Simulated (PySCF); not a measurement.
**C5H4ClF3N2: NMR shifts and electronic excitations in gas and solvents**

Aim: compute the NMR shifts and electronic excitations of C5H4ClF3N2 (`Cn1nc(C(F)(F)F)cc1Cl`), and see what a dielectric continuum does where one was used.

Programs: PySCF 2.14.0, with density-fitted response routines of our own. Each step states its level of theory. These are calculated values for one molecule, in the gas phase or a continuum, unless marked as measured. Atoms are numbered from 0 throughout.

### 1 Starting geometry

15 atoms, charge 0, multiplicity 1; geometry from: GFN2-xTB.

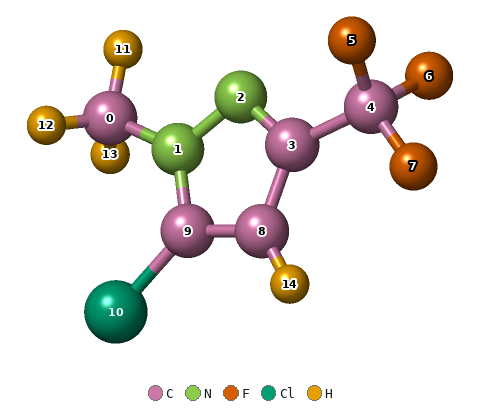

As it starts; carbon pink, nitrogen green, fluorine orange, chlorine teal, hydrogen amber, atoms numbered.

### 2 Relaxing the molecule at PBE0-D3(BJ)/def2-SVP

What the job is given:

```
{"job": {"xc": "PBE0", "basis": "def2-SVP", "d3": "d3bj", "grid": 1, "kind": "geom"}, "charge": 0, "multiplicity": 1}
C     -2.434814     0.443508     0.145230
N     -1.067551     0.014498     0.085204
N     -0.080539     0.837593     0.384997
C      1.040529     0.146872     0.233303
C      2.371475     0.766250     0.489326
F      2.509134     1.200602     1.751445
F      2.615968     1.820324    -0.304199
F      3.367889    -0.107936     0.277371
C      0.777100    -1.167842    -0.178543
C     -0.600371    -1.205663    -0.260922
Cl    -1.652379    -2.468453    -0.696817
H     -2.434179     1.484180     0.459435
H     -2.990623    -0.160062     0.863911
H     -2.905066     0.352622    -0.834782
H      1.479013    -1.948502    -0.379320
```

On the command line:

```console
$ OMP_NUM_THREADS=1 python probes_run.py task.json out
```

This one command runs all jobs of the session in turn.

Log:

```text
step   0  E = -1060.80775525  max force = 0.017536
step   1  E = -1060.80864981  max force = 0.009602
step   2  E = -1060.80888148  max force = 0.003913
step   3  E = -1060.80905177  max force = 0.001574
step   4  E = -1060.80906905  max force = 0.001461
step   5  E = -1060.80908464  max force = 0.000360
step   6  E = -1060.80908511  max force = 0.000480
step   7  E = -1060.80908800  max force = 0.000207
optimisation converged
```

It took 2.4 min on 1 thread of Arm Neoverse V1, shared host; peak memory 0.98 GiB.

Along the way:

```csv
step,energy from step 0 (eV),largest force component (eV/Å)
0,0.0000,0.9017
1,-0.0243,0.4938
2,-0.0306,0.2012
3,-0.0353,0.0809
4,-0.0358,0.0751
5,-0.0362,0.0185
6,-0.0362,0.0247
7,-0.0363,0.0106
```

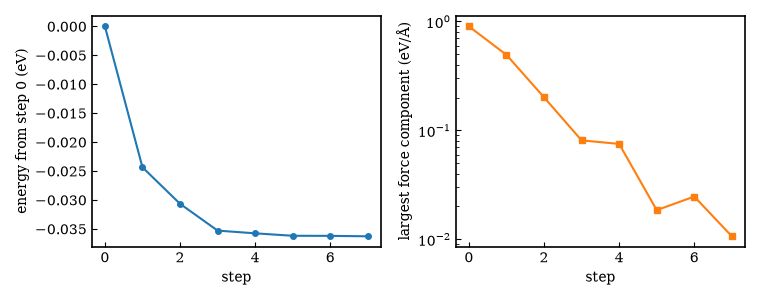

Energy and largest force along the relaxation.

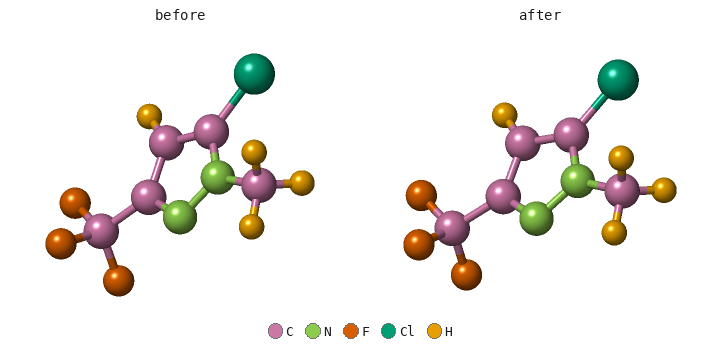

The geometry before (left) and after (right).

Close pairs (by a distance rule), those that changed most:

```csv
bond,before (Å),after (Å),change (Å)
C8–H14,1.069,1.085,+0.017
C4–F5,1.342,1.332,-0.010
C0–H12,1.091,1.100,+0.009
C0–H13,1.091,1.099,+0.008
C0–H11,1.087,1.095,+0.008
C0–N1,1.434,1.442,+0.008
C4–F6,1.342,1.335,-0.007
N1–N2,1.320,1.327,+0.007
```

The final coordinates are the input of the step that follows.

```csv
at the end point,value
point group (found at 0.08 Å tolerance),C1
"rotational constants (GHz, main isotopes)","2.087, 0.527, 0.455"
dipole moment (D),3.88
```

### 3 Nuclear shieldings: PBE0/pcSseg-1 in benzene

What the job is given:

```
{"job": {"kind": "nmr", "xc": "PBE0", "basis": "pcSseg-1", "solvent": "benzene", "pop": true}, "charge": 0, "multiplicity": 1}
C     -2.410777     0.515005    -0.066182
N     -1.046865     0.050168    -0.014566
N     -0.072622     0.841475     0.415534
C      1.029940     0.110522     0.345241
C      2.351101     0.696631     0.734827
F      2.316460     1.247056     1.947020
F      2.747872     1.641467    -0.120391
F      3.290260    -0.254712     0.742757
C      0.782879    -1.187621    -0.141116
C     -0.580828    -1.177972    -0.359039
Cl    -1.625100    -2.392660    -0.937294
H     -2.402735     1.561614     0.255733
H     -3.049091    -0.075986     0.606292
H     -2.805022     0.442996    -1.089683
H      1.480167    -2.003127    -0.304925
```

Level: GIAO PBE0/pcSseg-1 NMR shielding, non-relativistic, IEF-PCM benzene.

Log:

```text
coarse grid: 14920 points
cycle   1  E = -1061.0805296063  dE =  2.228e+00  |g| = 9.283e-01  |ddm| = 3.917e+00
cycle   2  E = -1060.9301264503  dE =  1.504e-01  |g| = 1.362e+00  |ddm| = 1.285e+00
cycle   3  E = -1061.2321986756  dE = -3.021e-01  |g| = 8.558e-02  |ddm| = 7.914e-01
cycle   4  E = -1061.2326982748  dE = -4.996e-04  |g| = 7.037e-02  |ddm| = 1.109e-01
cycle   5  E = -1061.2337220603  dE = -1.024e-03  |g| = 1.321e-02  |ddm| = 6.281e-02
cycle   6  E = -1061.2337544434  dE = -3.238e-05  |g| = 3.211e-03  |ddm| = 1.277e-02
cycle   7  E = -1061.2337565255  dE = -2.082e-06  |g| = 1.031e-03  |ddm| = 3.147e-03
final grid: 146072 points
cycle   8  E = -1061.3125243672  dE = -5.220e-05  |g| = 7.916e-03  |ddm| = 3.368e-02
cycle   9  E = -1061.3125154763  dE =  8.891e-06  |g| = 1.041e-02  |ddm| = 1.598e-02
cycle  10  E = -1061.3125375825  dE = -2.211e-05  |g| = 1.813e-03  |ddm| = 9.377e-03
cycle  11  E = -1061.3125382291  dE = -6.467e-07  |g| = 6.206e-04  |ddm| = 1.822e-03
cycle  12  E = -1061.3125383061  dE = -7.698e-08  |g| = 1.271e-04  |ddm| = 5.169e-04
cycle  13  E = -1061.3125383084  dE = -2.332e-09  |g| = 4.173e-05  |ddm| = 1.006e-04
cycle  14  E = -1061.3125383088  dE = -3.422e-10  |g| = 9.732e-06  |ddm| = 3.690e-05
converged SCF energy = -1061.3125383088

GIAO shielding tensors (ppm)
atom      isotropic    diamagn.    paramagn.     s11        s22        s33       span
  0 C      146.229     243.721     -97.492    126.290    128.378    184.020     57.730
  1 N       31.640     334.942    -303.302    -80.469     59.316    116.073    196.542
  2 N      -77.956     325.588    -403.545   -303.530    -80.378    150.039    453.570
  3 C       38.944     259.265    -220.321    -35.183     32.716    119.300    154.483
  4 C       58.451     239.855    -181.404     49.655     59.193     66.506     16.851
  5 F      254.591     470.670    -216.079    181.047    247.829    334.897    153.850
  6 F      246.789     471.473    -224.684    169.360    240.658    330.348    160.988
  7 F      265.234     470.986    -205.752    189.651    250.252    355.798    166.147
  8 C       74.192     254.708    -180.516      6.575     64.964    151.036    144.461
  9 C       47.762     252.596    -204.834    -22.866     67.593     98.560    121.426
 10 Cl     770.699    1146.118    -375.419    554.346    783.165    974.586    420.240
 11 H       27.121      28.315      -1.195     21.781     26.806     32.776     10.996
 12 H       27.573      27.405       0.168     23.011     26.036     33.673     10.662
 13 H       27.543      27.685      -0.142     22.835     26.304     33.490     10.656
 14 H       24.550      31.688      -7.138     20.574     25.175     27.901      7.327
```

Wall time 40 s (1 thread of Arm Neoverse V1, shared host); peak memory 1.2 GiB.

The references, computed at this level on geometries of the same kind, shield at (ppm): ¹H TMS 31.25, ¹³C TMS 184.9, ¹⁹F CFCl3 178.7, ¹⁵N NH3 267.0. Their shielding less the atom's gives the shift. The references are single molecules in the same continuum, so shifts against H2O, NH3, PH3, H3PO4 or CFCl3 are not on the usual liquid scales and can be off by tens of ppm. Atoms listed in one row are averaged.

```csv
atoms,environment,σ (ppm),δ (ppm)
C3,substituted aromatic carbon next to a ring nitrogen,38.9,145.9
C9,aromatic carbon bearing chlorine,47.8,137.1
C4,CF3 carbon,58.5,126.4
C8,aromatic CH,74.2,110.7
C0,methyl carbon bonded to N,146.2,38.6
H14,hydrogen on an aromatic CH,24.55,6.70
"H11, H12, H13",hydrogen on a methyl carbon bonded to N,27.41,3.84
N2,pyridine-type nitrogen of an azole,-78.0,345.0
N1,pyrrole-type ring nitrogen,31.6,235.4
"F5, F6, F7",fluorine of a CF3 group,255.5,-76.8
Cl10,chlorine bonded to C,771,–
```

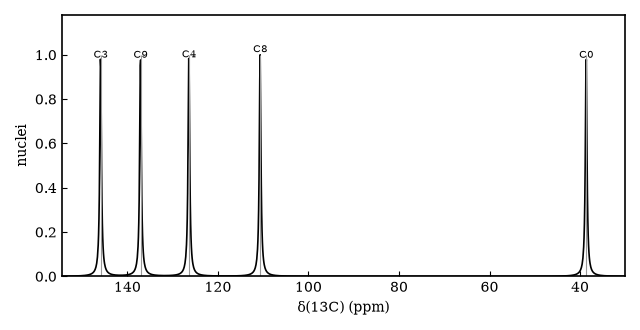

¹³C lines at the computed shifts, without couplings. Lines are broadened to a width of 0.43 ppm (Lorentzian).

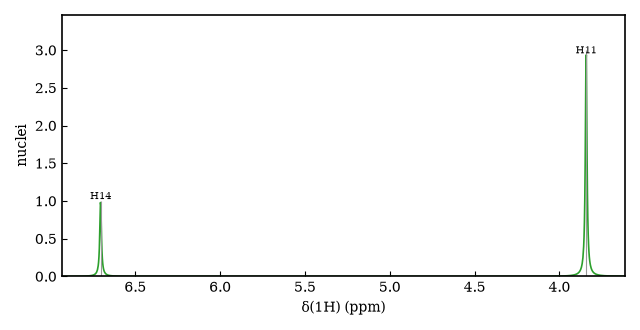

¹H lines at the computed shifts, without couplings. Lines are broadened to a width of 0.01 ppm (Lorentzian).

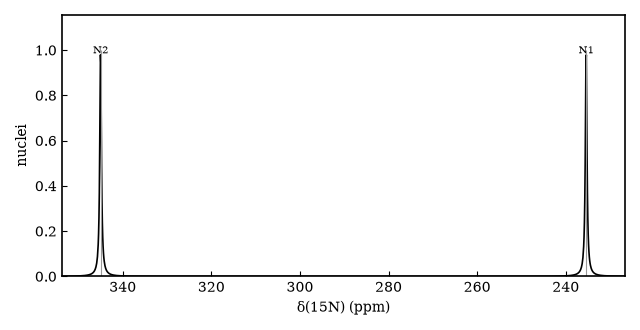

¹⁵N lines at the computed shifts, without couplings. Lines are broadened to a width of 0.44 ppm (Lorentzian).

The run also stored atomic charges by several schemes (e):

```csv
atoms,Mulliken,IAO,Hirshfeld,ESP fit
C0,-0.04,-0.32,-0.05,-0.29
N1,-0.47,0.05,0.05,0.52
N2,-0.24,-0.24,-0.14,-0.56
C3,-0.03,0.01,-0.03,0.22
C4,0.96,0.81,0.25,0.48
"F5, F6, F7",-0.27,-0.28,-0.10,-0.17
C8,-0.21,-0.24,-0.10,-0.33
C9,0.33,0.02,0.04,-0.14
Cl10,-0.06,0.02,0.02,0.01
```

IAO charges:

C0 -0.32; N1 0.05; N2 -0.24; C3 0.01; C4 0.81; F5 -0.27; F6 -0.28; F7 -0.28; C8 -0.24; C9 0.02; Cl10 0.02; H11 0.19; H12 0.17; H13 0.17; H14 0.19

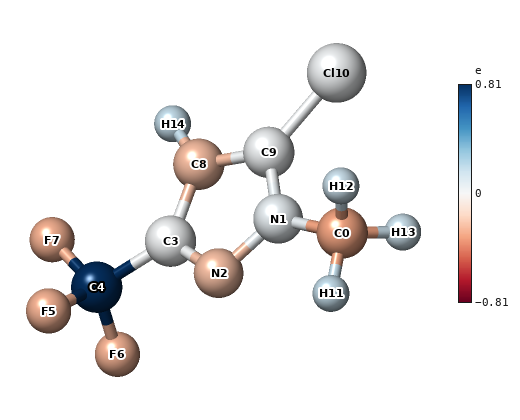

IAO charges, as colours on the atoms.

Mayer bond orders: C0–N1 0.90, N1–N2 1.24, N2–C3 1.47, C3–C4 0.96, C4–F5 1.01, C4–F6 1.01, C4–F7 0.99, C3–C8 1.26, C8–C9 1.38, C9–Cl10 1.05, C9–N1 1.09.

Ring of atoms N1, N2, C3, C8, C9: NICS(0) -13.6, NICS(1) -11.6, NICS(1)zz -27.7 ppm (means of both faces).

### 4 NMR shieldings: PBE0/pcSseg-1 in chloroform

Same as in step 3 but for these lines:

```diff
@@ -1,2 +1,2 @@
-{"job": {"kind": "nmr", "xc": "PBE0", "basis": "pcSseg-1", "solvent": "benzene", "pop": true}, "charge": 0, "multiplicity": 1}
+{"job": {"kind": "nmr", "xc": "PBE0", "basis": "pcSseg-1", "solvent": "chloroform", "pop": false}, "charge": 0, "multiplicity": 1}
 C     -2.410777     0.515005    -0.066182
```

With the program's defaults for keys left out, this is: GIAO PBE0/pcSseg-1 NMR shielding, non-relativistic, IEF-PCM chloroform.

Log:

```text
coarse grid: 14920 points
cycle   1  E = -1061.0837992268  dE =  2.224e+00  |g| = 9.255e-01  |ddm| = 3.916e+00
cycle   2  E = -1060.9386822739  dE =  1.451e-01  |g| = 1.349e+00  |ddm| = 1.263e+00
cycle   3  E = -1061.2346381693  dE = -2.960e-01  |g| = 7.958e-02  |ddm| = 7.696e-01
cycle   4  E = -1061.2350515028  dE = -4.133e-04  |g| = 6.581e-02  |ddm| = 1.007e-01
cycle   5  E = -1061.2359380714  dE = -8.866e-04  |g| = 1.277e-02  |ddm| = 5.705e-02
cycle   6  E = -1061.2359679494  dE = -2.988e-05  |g| = 3.000e-03  |ddm| = 1.209e-02
cycle   7  E = -1061.2359697579  dE = -1.808e-06  |g| = 9.193e-04  |ddm| = 2.861e-03
final grid: 146072 points
cycle   8  E = -1061.3147285863  dE = -5.282e-05  |g| = 7.763e-03  |ddm| = 3.359e-02
cycle   9  E = -1061.3147219856  dE =  6.601e-06  |g| = 9.808e-03  |ddm| = 1.509e-02
cycle  10  E = -1061.3147413292  dE = -1.934e-05  |g| = 1.625e-03  |ddm| = 8.532e-03
cycle  11  E = -1061.3147418249  dE = -4.956e-07  |g| = 5.814e-04  |ddm| = 1.617e-03
cycle  12  E = -1061.3147418933  dE = -6.842e-08  |g| = 1.258e-04  |ddm| = 4.810e-04
cycle  13  E = -1061.3147418956  dE = -2.312e-09  |g| = 4.100e-05  |ddm| = 1.027e-04
cycle  14  E = -1061.3147418959  dE = -3.306e-10  |g| = 9.053e-06  |ddm| = 3.573e-05
converged SCF energy = -1061.3147418959

GIAO shielding tensors (ppm)
atom      isotropic    diamagn.    paramagn.     s11        s22        s33       span
  0 C      146.115     243.707     -97.592    126.133    127.852    184.362     58.229
  1 N       29.714     334.910    -305.196    -81.945     54.939    116.147    198.091
  2 N      -75.256     326.112    -401.368   -296.677    -79.770    150.680    447.357
  3 C       39.369     259.409    -220.040    -34.661     33.567    119.202    153.863
  4 C       58.360     239.986    -181.625     49.925     58.808     66.348     16.423
  5 F      255.448     470.777    -215.329    181.899    248.873    335.573    153.673
  6 F      247.579     471.583    -224.004    170.167    241.566    331.005    160.838
  7 F      265.263     470.992    -205.728    189.558    250.499    355.733    166.175
  8 C       74.002     254.521    -180.518      6.699     64.080    151.228    144.529
  9 C       47.111     252.522    -205.411    -23.342     66.246     98.430    121.772
 10 Cl     769.274    1146.097    -376.822    552.215    781.592    974.017    421.802
 11 H       27.106      28.262      -1.156     21.737     26.796     32.785     11.048
 12 H       27.500      27.285       0.215     22.927     25.960     33.613     10.686
 13 H       27.469      27.564      -0.095     22.750     26.226     33.431     10.681
 14 H       24.465      31.608      -7.143     20.449     25.156     27.790      7.341
```

It took 38 s on 1 thread of Arm Neoverse V1, shared host; peak memory 1.2 GiB.

This run: δ C3 145.8, C9 138.1, C4 126.8, C8 111.2, H14 6.78, H11 3.89 ppm (means over like atoms).

### 5 Nuclear shieldings: PBE0/pcSseg-1 in dichloromethane

Same as in step 4 but for these lines:

```diff
@@ -1,2 +1,2 @@
-{"job": {"kind": "nmr", "xc": "PBE0", "basis": "pcSseg-1", "solvent": "chloroform", "pop": false}, "charge": 0, "multiplicity": 1}
+{"job": {"kind": "nmr", "xc": "PBE0", "basis": "pcSseg-1", "solvent": "dichloromethane", "pop": false}, "charge": 0, "multiplicity": 1}
 C     -2.410777     0.515005    -0.066182
```

Method: GIAO PBE0/pcSseg-1 NMR shielding, non-relativistic, IEF-PCM dichloromethane.

Log:

```text
coarse grid: 14920 points
cycle   1  E = -1061.0854401175  dE =  2.223e+00  |g| = 9.241e-01  |ddm| = 3.916e+00
cycle   2  E = -1060.9429862674  dE =  1.425e-01  |g| = 1.343e+00  |ddm| = 1.253e+00
cycle   3  E = -1061.2358886371  dE = -2.929e-01  |g| = 7.683e-02  |ddm| = 7.590e-01
cycle   4  E = -1061.2362697682  dE = -3.811e-04  |g| = 6.352e-02  |ddm| = 9.610e-02
cycle   5  E = -1061.2370909804  dE = -8.212e-04  |g| = 1.258e-02  |ddm| = 5.428e-02
cycle   6  E = -1061.2371198195  dE = -2.884e-05  |g| = 2.906e-03  |ddm| = 1.182e-02
cycle   7  E = -1061.2371215090  dE = -1.690e-06  |g| = 8.717e-04  |ddm| = 2.743e-03
final grid: 146072 points
cycle   8  E = -1061.3158753054  dE = -5.308e-05  |g| = 7.700e-03  |ddm| = 3.355e-02
cycle   9  E = -1061.3158696117  dE =  5.694e-06  |g| = 9.559e-03  |ddm| = 1.472e-02
cycle  10  E = -1061.3158878511  dE = -1.824e-05  |g| = 1.542e-03  |ddm| = 8.166e-03
cycle  11  E = -1061.3158882862  dE = -4.351e-07  |g| = 5.581e-04  |ddm| = 1.522e-03
cycle  12  E = -1061.3158883494  dE = -6.323e-08  |g| = 1.252e-04  |ddm| = 4.614e-04
cycle  13  E = -1061.3158883518  dE = -2.318e-09  |g| = 4.067e-05  |ddm| = 1.041e-04
cycle  14  E = -1061.3158883521  dE = -3.217e-10  |g| = 8.779e-06  |ddm| = 3.513e-05
converged SCF energy = -1061.3158883521

GIAO shielding tensors (ppm)
atom      isotropic    diamagn.    paramagn.     s11        s22        s33       span
  0 C      146.050     243.704     -97.654    126.032    127.577    184.540     58.508
  1 N       28.765     334.894    -306.129    -82.646     52.762    116.179    198.825
  2 N      -73.679     326.410    -400.089   -292.695    -79.334    150.993    443.688
  3 C       39.574     259.483    -219.909    -34.392     33.960    119.153    153.544
  4 C       58.317     240.044    -181.727     50.054     58.615     66.282     16.228
  5 F      255.896     470.833    -214.937    182.353    249.413    335.923    153.569
  6 F      247.978     471.639    -223.661    170.579    242.019    331.335    160.757
  7 F      265.224     470.989    -205.765    189.452    250.560    355.661    166.209
  8 C       73.880     254.414    -180.534      6.746     63.576    151.319    144.573
  9 C       46.741     252.479    -205.739    -23.615     65.468     98.368    121.983
 10 Cl     768.381    1146.084    -377.703    550.879    780.660    973.605    422.726
 11 H       27.107      28.244      -1.137     21.724     26.800     32.795     11.071
 12 H       27.460      27.223       0.238     22.881     25.920     33.580     10.699
 13 H       27.428      27.501      -0.073     22.702     26.184     33.397     10.694
 14 H       24.419      31.565      -7.147     20.380     25.145     27.730      7.350
```

Run time: 36 s. Hardware: 1 thread of Arm Neoverse V1, shared host; peak memory 1.2 GiB.

Key values: δ C3 145.7, C9 138.6, C4 127.0, C8 111.4, H14 6.82, H11 3.91 ppm (means over like atoms).

### 6 NMR shieldings: WP04/pcSseg-1 in chloroform

Same as in step 5 but for these lines:

```diff
@@ -1,2 +1,2 @@
-{"job": {"kind": "nmr", "xc": "PBE0", "basis": "pcSseg-1", "solvent": "dichloromethane", "pop": false}, "charge": 0, "multiplicity": 1}
+{"job": {"kind": "nmr", "xc": "WP04", "basis": "pcSseg-1", "solvent": "chloroform", "pop": false}, "charge": 0, "multiplicity": 1}
 C     -2.410777     0.515005    -0.066182
```

Level: GIAO WP04/pcSseg-1 NMR shielding, non-relativistic, IEF-PCM chloroform.

Log:

```text
coarse grid: 14920 points
cycle   1  E = -1077.8259054713  dE =  2.062e+00  |g| = 1.355e+00  |ddm| = 3.984e+00
cycle   2  E = -1077.3919526120  dE =  4.340e-01  |g| = 2.155e+00  |ddm| = 1.889e+00
cycle   3  E = -1078.0987611638  dE = -7.068e-01  |g| = 1.905e-01  |ddm| = 1.218e+00
cycle   4  E = -1078.1032782324  dE = -4.517e-03  |g| = 1.259e-01  |ddm| = 2.249e-01
cycle   5  E = -1078.1065147982  dE = -3.237e-03  |g| = 3.527e-02  |ddm| = 1.148e-01
cycle   6  E = -1078.1067744759  dE = -2.597e-04  |g| = 8.037e-03  |ddm| = 3.354e-02
cycle   7  E = -1078.1067884215  dE = -1.395e-05  |g| = 2.621e-03  |ddm| = 7.724e-03
cycle   8  E = -1078.1067896872  dE = -1.266e-06  |g| = 9.565e-04  |ddm| = 2.101e-03
final grid: 146072 points
cycle   9  E = -1078.2145663927  dE = -7.169e-05  |g| = 9.452e-03  |ddm| = 4.242e-02
cycle  10  E = -1078.2145498979  dE =  1.649e-05  |g| = 1.355e-02  |ddm| = 1.742e-02
cycle  11  E = -1078.2145842901  dE = -3.439e-05  |g| = 1.643e-03  |ddm| = 1.048e-02
cycle  12  E = -1078.2145847919  dE = -5.017e-07  |g| = 6.807e-04  |ddm| = 1.677e-03
cycle  13  E = -1078.2145848874  dE = -9.556e-08  |g| = 1.938e-04  |ddm| = 6.263e-04
cycle  14  E = -1078.2145848945  dE = -7.070e-09  |g| = 4.883e-05  |ddm| = 1.509e-04
cycle  15  E = -1078.2145848949  dE = -3.927e-10  |g| = 2.144e-05  |ddm| = 5.126e-05
converged SCF energy = -1078.2145848949

GIAO shielding tensors (ppm)
atom      isotropic    diamagn.    paramagn.     s11        s22        s33       span
  0 C      131.837     244.435    -112.598    112.228    113.556    169.729     57.501
  1 N       13.737     335.973    -322.236    -97.554     38.252    100.512    198.066
  2 N      -93.118     327.175    -420.293   -315.873    -97.498    134.017    449.890
  3 C       25.334     260.411    -235.076    -52.531     22.239    106.294    158.825
  4 C       41.607     243.360    -201.752     34.081     41.791     48.951     14.871
  5 F      252.924     473.558    -220.634    174.553    240.421    343.798    169.244
  6 F      245.791     474.464    -228.673    163.950    233.756    339.666    175.715
  7 F      263.160     473.580    -210.420    182.339    245.759    361.383    179.044
  8 C       59.628     254.928    -195.300     -9.043     48.076    139.851    148.894
  9 C       30.518     255.222    -224.704    -39.363     47.103     83.813    123.176
 10 Cl     718.996    1150.333    -431.337    475.228    706.026    975.734    500.506
 11 H       27.516      28.793      -1.277     22.521     27.210     32.818     10.296
 12 H       27.834      27.481       0.353     23.576     26.463     33.462      9.886
 13 H       27.806      27.880      -0.074     23.412     26.711     33.295      9.883
 14 H       24.917      32.198      -7.281     21.055     25.229     28.466      7.411
```

It took 38 s on 1 thread of Arm Neoverse V1, shared host; peak memory 1.2 GiB.

Key values: δ C3 147.8, C9 142.6, C4 131.5, C8 113.5, H14 6.63, H11 3.83 ppm (means over like atoms).

[end of part 1 of 2]
